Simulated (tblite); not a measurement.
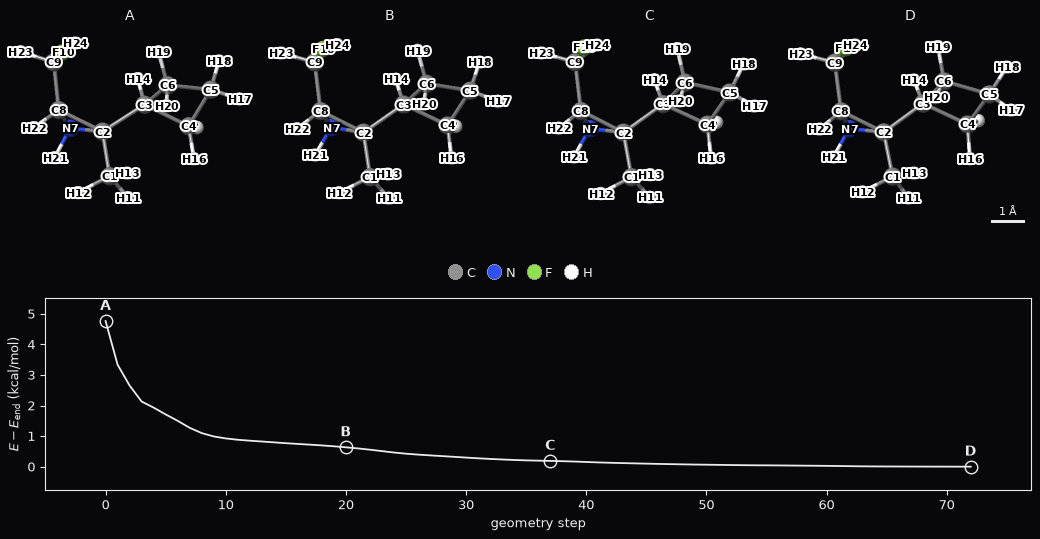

Frames of a relaxation of C8H14FN, marked on the history of the run. A ball-and-stick model, seen face on.

Computed with GFN2-xTB geometry optimisation, gas phase (tblite 0.8.0). 

> What happens along the run?

Over 72 geometry steps the energy falls by 4.76 kcal/mol. The largest move after the best rigid fit is that of an H atom, 0.52 Å. Largest moves by element: H 0.52 Å, C 0.21 Å, F 0.18 Å, N 0.08 Å. Some distances before and after: C–C 1.483 → 1.508 Å, C–C 1.540 → 1.516 Å, C–C 1.517 → 1.493 Å, C–H 1.110 → 1.090 Å. Bond angles that change, for instance: C–N–H 110.6° → 114.8°, N–C–C 120.4° → 116.5°, C–C–C 121.7° → 118.8°. Cost: 2.3 s on 1 thread of Intel(R) Xeon(R) Processor @ 2.50GHz, with other jobs on the host. From step 0 to 20: an H atom moves most (0.13 Å), energy −4.13 kcal/mol. From step 20 to 37: an H atom moves most (0.22 Å), energy −0.44 kcal/mol. From step 37 to 72: an H atom moves most (0.20 Å), energy −0.19 kcal/mol.
